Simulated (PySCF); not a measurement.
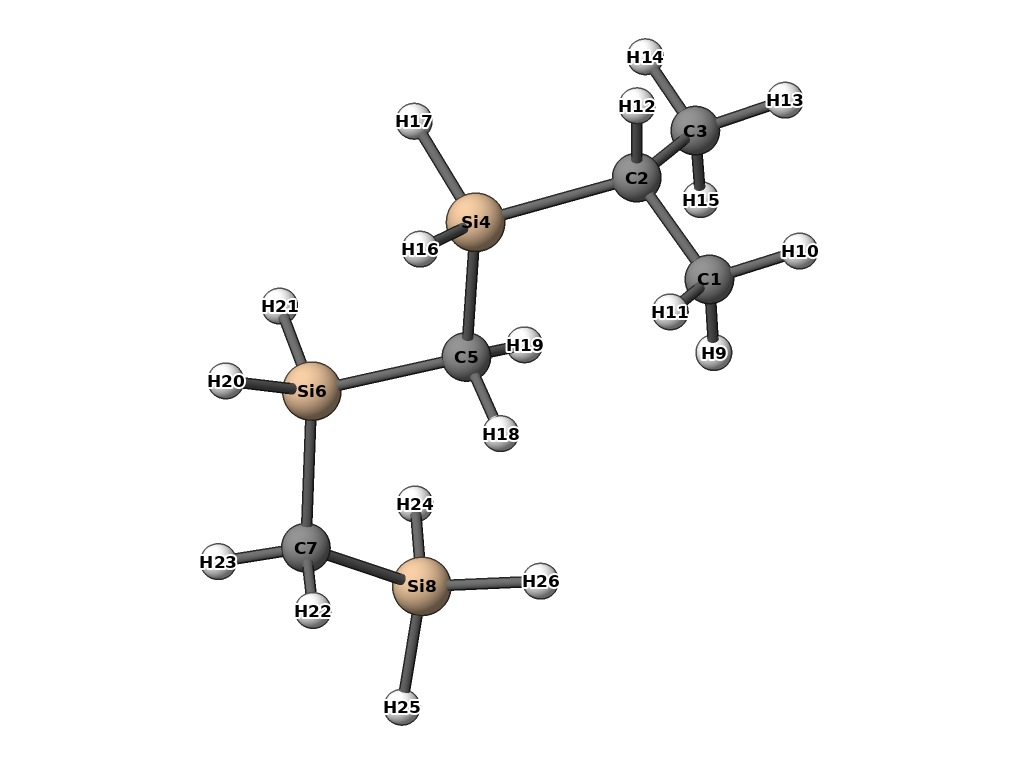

The questions are on isotropic NMR shieldings of the C atoms. The geometry was computed by an optimisation with GFN2-xTB. No frequency run is at hand to confirm it as a minimum. Properties computed with GIAO PBE0/pcSseg-1 NMR shielding, non-relativistic, gas phase (PySCF 2.14.0).

List the isotropic NMR shieldings of the C atoms.

| atom | σ (ppm) |
| --- | --- |
| C1 | 166.7 |
| C2 | 170.6 |
| C3 | 166.2 |
| C5 | 201.3 |
| C7 | 197.1 |

The geometry is semi-empirical. Around Si such bond lengths and angles can be off by a tenth of an ångström or more and by several degrees, and values that hang on the shape move with them.

Run time: the PBE0/pcSseg-1 NMR shielding run behind this (26 atoms in its input) took 68 s on one thread of Arm Neoverse V1, with a peak memory of 1.2 GiB. The host was shared with other jobs, which can slow a run.
